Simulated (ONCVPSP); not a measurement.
**P: generating and testing an ONCV potential**

Do these settings give a usable potential? It is generated, then checked for transferability, scattering, ghosts and hardness.

Method: ONCVPSP 4.0.1.1 (patched build), PBE, scalar-relativistic.

**1. The atom and the settings**

Typed settings, in words:

- element: phosphorus (P, Z = 15)
- type: optimised norm-conserving Vanderbilt (ONCV)
- frozen core: [He]
- valence charge: 13
- reference configuration: 2s2 2p6 3s2 3p2.5 (charge +0.5)
- partial waves: 2s+3s: rc 0.80 bohr, ncon 4, nbas 7, qcut 15.1 1/bohr, 2 projectors; 2p+3p: rc 0.70 bohr, ncon 4, nbas 8, qcut 22.8 1/bohr, 3 projectors, debl 3.9 Ha; d scattering state at 0.38 Ha: rc 0.65 bohr, ncon 5, nbas 8, qcut 13.8 1/bohr, 1 projector
- local potential: polynomial inside 0.55 bohr (lpopt 5, dvloc0 0 Ha)
- core correction: Teter function, fcfact 2.75, rcfact 1.1

**2. The generation run**

File P.dat:

```
# ATOM AND REFERENCE CONFIGURATION
# atsym  z   nc   nv     iexc    psfile
  P 15.00    1    4        4      upf
#
#   n    l    f
    1    0    2.00
    2    0    2.00
    2    1    6.00
    3    0    2.00
    3    1    2.50
#
# PSEUDOPOTENTIAL AND OPTIMIZATION
# lmax
    2
#
#   l,   rc,      ep,       ncon, nbas, qcut
    0    0.80    0.00    4    7   15.10
    1    0.70    0.00    4    8   22.80
    2    0.65    0.38    5    8   13.80
#
# LOCAL POTENTIAL
# lloc, lpopt,  rc(5),   dvloc0
    4    5    0.55    0.00
#
# VANDERBILT-KLEINMAN-BYLANDER PROJECTORs
# l, nproj, debl
    0    2    1.70
    1    3    3.90
    2    1    1.70
#
# MODEL CORE CHARGE
# icmod, fcfact, rcfact
    3    2.75    1.10
#
# LOG DERIVATIVE ANALYSIS
# epsh1, epsh2, depsh
   -8.00    5.00    0.04
#
# OUTPUT GRID
# rlmax, drl
    6.00    0.01
#
# TEST CONFIGURATIONS
# ncnf
    4
# nvcnf
#   n    l    f
    4
    2    0    2.00
    2    1    6.00
    3    0    2.00
    3    1    3.00
#
    4
    2    0    2.00
    2    1    6.00
    3    0    2.00
    3    1    2.00
#
    4
    2    0    2.00
    2    1    6.00
    3    0    2.00
    3    1    1.00
#
    4
    2    0    2.00
    2    1    6.00
    3    0    1.00
    3    1    3.00
#
```

Run with:

```
oncvpsp.x < P.dat > P.out
```

Output in P.out (without the consistency checks and plot data):

```text
ONCVPSP  (Optimized Norm-Conservinng Vanderbilt PSeudopotential)
scalar-relativistic version 4.0.1.1, modified

#   n    l    f        energy (Ha)
    1    0    2.00    -7.6778766E+01
    2    0    2.00    -6.5780058E+00
    2    1    6.00    -4.7592811E+00
    3    0    2.00    -6.7726367E-01
    3    1    2.50    -3.5518017E-01

Reference configufation results
  iterations    24
  all-electron total energy (Ha)   -3.41763421D+02

Begin loop to  construct optimized pseudo wave functions
and semi-local pseudopoentials for all angular momenta

Calculating optimized projector #   1

 for l=   0

    Fraction of norm inside rc  0.893286
    Optimizing pswf for qcut=  15.09 a_B^-1,  ecut= 113.92 Ha
    Residual kinetic energy error=  2.25D-06 Ha

    Energy error per electron        Cutoff
         Ha          eV             Ha
         0.01000     0.27211       29.98
         0.00100     0.02721       72.97
         0.00010     0.00272       91.87
         0.00001     0.00027      104.88

Calculating optimized projector #   2

 for l=   0

    Fraction of norm inside rc  0.043920
    Optimizing pswf for qcut=  15.09 a_B^-1,  ecut= 113.92 Ha
    Residual kinetic energy error=  3.28D-06 Ha

    Energy error per electron        Cutoff
         Ha          eV             Ha
         0.01000     0.27211       21.84
         0.00100     0.02721       60.63
         0.00010     0.00272       85.47
         0.00001     0.00027      104.57

   Wellstate for l =  1  n =  5
     eigenvalue =   3.5448
     asymptotic potential =   4.0448
     half-point radius =  2.6762

Calculating optimized projector #   1

 for l=   1

    Fraction of norm inside rc  0.830684
    Optimizing pswf for qcut=  22.82 a_B^-1,  ecut= 260.28 Ha
    Residual kinetic energy error=  1.03D-07 Ha

    Energy error per electron        Cutoff
         Ha          eV             Ha
         0.01000     0.27211      147.06
         0.00100     0.02721      179.36
         0.00010     0.00272      205.32
         0.00001     0.00027      226.25

Calculating optimized projector #   2

 for l=   1

    Fraction of norm inside rc  0.029408
    Optimizing pswf for qcut=  22.82 a_B^-1,  ecut= 260.28 Ha
    Residual kinetic energy error=  2.92D-08 Ha

    Energy error per electron        Cutoff
         Ha          eV             Ha
         0.01000     0.27211      109.14
         0.00100     0.02721      150.85
         0.00010     0.00272      185.70
         0.00001     0.00027      214.32

Calculating optimized projector #   3

 for l=   1

    Fraction of norm inside rc  0.020955
    Optimizing pswf for qcut=  22.82 a_B^-1,  ecut= 260.28 Ha
    Residual kinetic energy error=  1.18D-07 Ha

    Energy error per electron        Cutoff
         Ha          eV             Ha
         0.01000     0.27211      113.94
         0.00100     0.02721      156.62
         0.00010     0.00272      193.46
         0.00001     0.00027      221.37

   Wellstate for l =  2  n =  3
     eigenvalue =   0.3800
     asymptotic potential =   0.8800
     half-point radius =  2.6391

Calculating optimized projector #   1

 for l=   2

    Fraction of norm inside rc  0.012857
    Optimizing pswf for qcut=  13.80 a_B^-1,  ecut=  95.18 Ha
    Residual kinetic energy error=  1.49D-04 Ha

    Energy error per electron        Cutoff
         Ha          eV             Ha
         0.01000     0.27211       29.44
         0.00100     0.02721       64.68
         0.00010     0.00272      102.39
         0.00001     0.00027      398.35

Construct Vanderbilt / Kleinmman-Bylander projectors

B matrix Hermiticity error, ll=   0
   1   2    8.3274E-04

  Orthonormal projector coefficients  1.8353E+01  3.0795E+00

B matrix Hermiticity error, ll=   1
   1   2    4.9455E-04
   1   3    8.1101E-04
   2   3   -1.0490E-04

  Orthonormal projector coefficients -2.9462E+01 -1.1277E+01 -1.6610E+00

Model core correction analysis
  based on d2Exc/dn_idn_j

d2excae - all-electron derivatives

   -9.147845D-02   -8.207321D-02   -5.644265D-03   -3.121847D-03
   -8.207469D-02   -9.003997D-02   -5.893388D-03   -4.272337D-03
   -5.643936D-03   -5.893199D-03   -3.840714D-02   -3.184812D-02
   -3.121869D-03   -4.272449D-03   -3.184860D-02   -3.033215D-02

d2excps - pseudofunction derivatives with no core correction

   -9.009684D-02   -8.720161D-02   -5.770291D-03   -3.657098D-03
   -8.720308D-02   -9.250029D-02   -6.241435D-03   -4.410466D-03
   -5.769641D-03   -6.241270D-03   -3.842835D-02   -3.188609D-02
   -3.657200D-03   -4.410643D-03   -3.188658D-02   -3.034041D-02

rms 2nd derivative error    1.959776E-03

rmatch, rhocmatch    0.1679  185.3966

Teter function model core charge with specified parameters

d2excps - pseudofunction derivatives with core correction

   -8.637775D-02   -8.724106D-02   -5.388497D-03   -3.650008D-03
   -8.724093D-02   -9.312772D-02   -6.241099D-03   -4.450526D-03
   -5.388091D-03   -6.240963D-03   -3.838921D-02   -3.188508D-02
   -3.650015D-03   -4.450722D-03   -3.188556D-02   -3.034292D-02

rms 2nd derivative error    2.370989E-03

Pseudoatom total energy -124.850737

Diagnostic tests using Vanderbilt-Kleinman-Bylander pseudopotentials
  1 or more projectors used as specified by nproj input data

   l    rcore       rmatch      e in        delta e   norm test  slope test

   0   0.8047708   0.8292054  -6.5780058   0.0000040   1.0002195   1.0002251
   0   0.8047708   0.8292054  -0.6772637   0.0000307   1.0001055   1.0000879

   1   0.7013239   0.7226177  -4.7592811  -0.0001059   1.0002129   1.0002614
   1   0.7013239   0.7226177  -0.3551802   0.0000274   1.0001170   1.0001600
   1   0.7013239   0.7226177   3.5448198  -0.0001016   1.0006099   1.0006099

   2   0.6527440   0.6725627   0.3800000   0.0003337   1.0000085   1.0000085

 Testing for bound ghosts
   n   l    E NL Schr. Eq   E Basis Diag.   E Cutoff

   1   0       -6.578002       -6.577928    291.97
   2   0       -0.677233       -0.214000    291.97

   2   1       -4.759387       -4.758009    803.70
   3   1       -0.355153        0.727798    803.70

 Testing for highly-localized positive-energy ghosts
       l    <radius>/rc     E Basis Diag.   E Cutoff

Test configuration 0

   n   l     f        eae           eps        diff
   1   0  2.0000  -76.77876559
   2   0  2.0000   -6.57800579   -6.57800182    3.97D-06
   2   1  6.0000   -4.75928111   -4.75938698   -1.06D-04
   3   0  2.0000   -0.67726367   -0.67723296    3.07D-05
   3   1  2.5000   -0.35518017   -0.35515280    2.74D-05

    Total energies and differences
      AE_ref= -3.41763421D+02  AE_tst= -3.41763421D+02  dif=  0.00D+00
      PS_ref= -1.24850737D+02  PS_tst= -1.24850737D+02  dif= -2.27D-13
      PSP excitation error=  2.27D-13

Test configuration 1

   n   l     f        eae           eps        diff
   1   0  2.0000  -76.59189075
   2   0  2.0000   -6.39406272   -6.39405548    7.24D-06
   2   1  6.0000   -4.57504848   -4.57533430   -2.86D-04
   3   0  2.0000   -0.51336413   -0.51333344    3.07D-05
   3   1  3.0000   -0.20237180   -0.20235495    1.68D-05

    Total energies and differences
      AE_ref= -3.41763421D+02  AE_tst= -3.41902143D+02  dif= -1.39D-01
      PS_ref= -1.24850737D+02  PS_tst= -1.24989457D+02  dif= -1.39D-01
      PSP excitation error= -2.35D-06

Test configuration 2

   n   l     f        eae           eps        diff
   1   0  2.0000  -76.99054902
   2   0  2.0000   -6.78485345   -6.78487701   -2.36D-05
   2   1  6.0000   -4.96658816   -4.96643893    1.49D-04
   3   0  2.0000   -0.85579034   -0.85576025    3.01D-05
   3   1  2.0000   -0.52239719   -0.52235192    4.53D-05

    Total energies and differences
      AE_ref= -3.41763421D+02  AE_tst= -3.41544589D+02  dif=  2.19D-01
      PS_ref= -1.24850737D+02  PS_tst= -1.24631910D+02  dif=  2.19D-01
      PSP excitation error=  5.23D-06

Test configuration 3

   n   l     f        eae           eps        diff
   1   0  2.0000  -77.48150135
   2   0  2.0000   -7.25895834   -7.25911591   -1.58D-04
   2   1  6.0000   -5.44219278   -5.44127712    9.16D-04
   3   0  2.0000   -1.24787342   -1.24784113    3.23D-05
   3   1  1.0000   -0.89209700   -0.89197866    1.18D-04

    Total energies and differences
      AE_ref= -3.41763421D+02  AE_tst= -3.40840950D+02  dif=  9.22D-01
      PS_ref= -1.24850737D+02  PS_tst= -1.23928310D+02  dif=  9.22D-01
      PSP excitation error=  4.39D-05

Test configuration 4

   n   l     f        eae           eps        diff
   1   0  2.0000  -77.04632613
   2   0  2.0000   -6.83943225   -6.84018290   -7.51D-04
   2   1  6.0000   -5.02065518   -5.02182926   -1.17D-03
   3   0  1.0000   -0.88118621   -0.88117708    9.13D-06
   3   1  3.0000   -0.54429044   -0.54428796    2.49D-06

    Total energies and differences
      AE_ref= -3.41763421D+02  AE_tst= -3.41209421D+02  dif=  5.54D-01
      PS_ref= -1.24850737D+02  PS_tst= -1.24296731D+02  dif=  5.54D-01
      PSP excitation error= -5.84D-06
```

It took 6.6 s on 1 thread of Neoverse-N1, shared host.

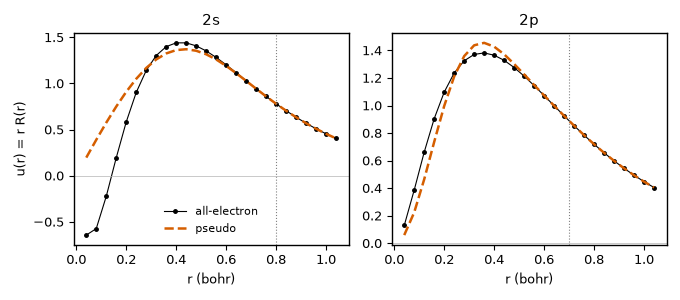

Bound waves of the atom and their pseudo partners (2s, 2p), with the matching radii dotted. The curves join 26 sampled radii.

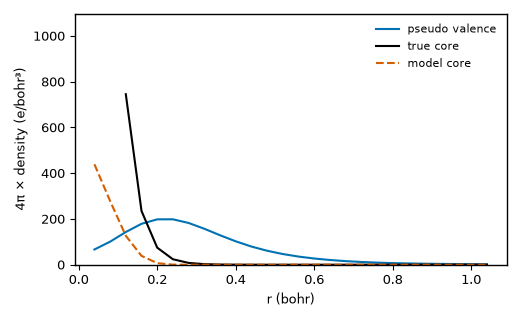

Valence density, true core and model core. The true core is left out near the nucleus, where the program caps it.

**3. The configuration tests of the same run**

Excitation and ionisation energies from 2s2 2p6 3s2 3p2.5, with the error of the potential.

```csv
valence configuration,charge,ΔE all-electron (eV),error AE − PS (meV)
2s2 2p6 3s2 3p3,0,-3.775,-0.1
2s2 2p6 3s2 3p2,+1,5.955,+0.1
2s2 2p6 3s2 3p1,+2,25.102,+1.2
2s2 2p6 3s1 3p3,+1,15.075,-0.2
```

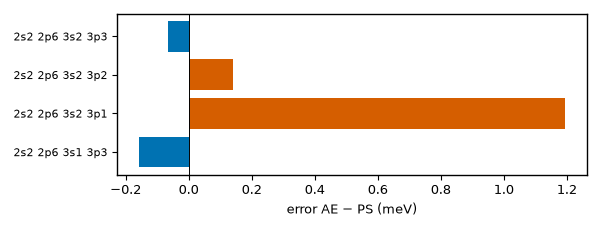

Error of the potential in each test configuration.

**4. Scattering by logarithmic derivatives**

Taken from the files of the generation run. The phase is arctan(r·R′/R) of the radial function R, unwrapped, with energies in Ha. A pole is an energy at which the radial function vanishes at the test radius. The pseudo phase is shifted by a multiple of π to meet the all-electron one at the reference energy. Levels narrower than the energy grid can be missing from the poles. The last column is the largest difference on the grid between −0.5 and +0.5 Ha.

| channel | radius (bohr) | reference (Ha) | poles AE | poles PS | window around the reference with phases within 0.05 rad (Ha) | largest difference near zero (rad) |
| --- | --- | --- | --- | --- | --- | --- |
| s | 0.81 | -0.68 | -4.47 | -4.47 | the whole range | 0.000 |
| p | 0.71 | -0.36 | -1.85 | -1.86 | the whole range | 0.000 |
| d | 0.66 | 0.38 | none | none | the whole range | 0.000 |

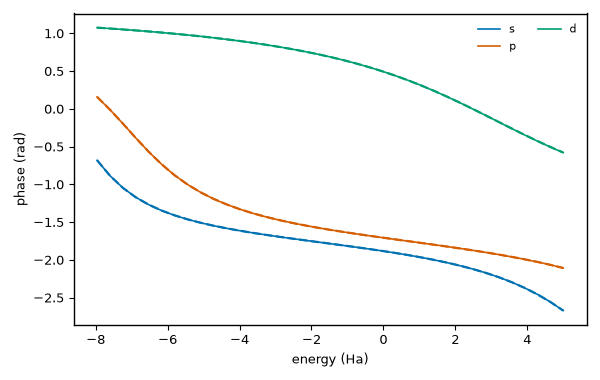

Phases by channel: all-electron solid, pseudo dashed.

**5. Convergence and ghost test**

From the same output: the cutoffs (Ha) at which the residual kinetic energy of the hardest occupied pseudo-wave falls to 1 and 0.1 mHa per electron are 179 Ha and 205 Ha.

The program's own ghost test: no bound ghost flagged; no localised positive-energy state flagged.

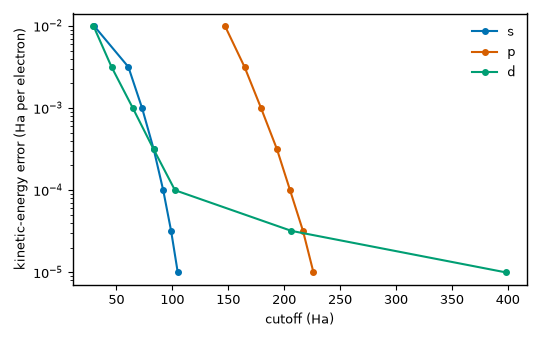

Convergence profile of the first projector's wave in each channel.

**6. Summary of results**

| quantity | value |
| --- | --- |
| cutoffs for 1 and 0.1 mHa per electron, occupied waves | 179 Ha and 205 Ha |
| bound ghosts | none found |
| GHOST(+) flags | none at low energy |
| largest test error (AE − PS) | +1.2 meV, for 2s2 2p6 3s2 3p1 |
| largest phase difference near zero energy, channels read | 0.000 rad |
| rms error of d²Exc/dn², without and with the model core | 1.96 and 2.37 mHa |

The worst unpolarised test, 2s2 2p6 3s2 3p1, is off by 1.2 meV on 25.1 eV; by total energies transferability rates as very good. The potential is very hard: the looser tolerance needs 179 Ha. At the looser tolerance the 2p wave is the slowest; 3p needs 151 Ha. It is free of bound ghosts as far as tested. Near zero energy the phases of the channels with partial waves agree within 0.001 rad. These are tests on the free atom; a crystal test is still owed.
